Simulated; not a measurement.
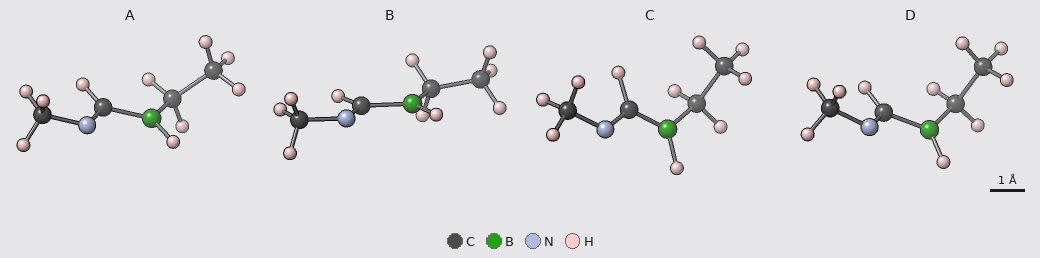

4 geometries from one relaxation of C4H10BN, in shuffled order. Style: ball-and-stick. Shown at a tilt.

The run prepares an end point of a later path (hydrogen shift) calculation, from a guessed geometry.

All numbers below come from an electronic-structure code, RHF/def2-mTZVP. (no spin polarisation; force threshold 0.02 eV/Å; at most 50 steps)

### Order the frames from highest to lowest energy.

C, D, A, B. They are steps 0, 10, 25, 43, at +0.697 eV, +0.060 eV, +0.027 eV relative to the last. The atom that moves furthest after the best rigid fit is an H atom (2.13 Å). Largest moves by element: H 2.13 Å, B 0.98 Å, C 0.79 Å, N 0.50 Å. Among the contacts that change: C–H 1.200 → 1.092 Å, B–C 1.501 → 1.577 Å, C–H 1.132 → 1.084 Å, B–H 1.235 → 1.188 Å. Bond angles that change, for instance: C–N–C 125.2° → 119.3°, C–C–H 105.4° → 111.2°, B–C–N 126.1° → 120.5°. Groups turn about B–C by about 100°, C–N by about 60°. The energy falls by 0.697 eV in 41 accepted moves (43 points after the start). Largest force component: 4.5 eV/Å at the start, 0.016 eV/Å at the end. The line search rejected the trial steps at points 12, 36 of the run.

Limits of the set-up: Hartree-Fock leaves out electron correlation.

The run behind this (16 atoms in its input) took 88 s (wall time) on 2 threads of Intel Xeon 6975P-C (Granite Rapids), with a peak memory of 0.37 GiB. Command: `dft run input.yaml --threads 2 --pin off --max-ram 3072MiB --backend cpu --events-out ev --progress --plain --runs-dir out`. The host was shared, so the time is rough. The program was a development build.
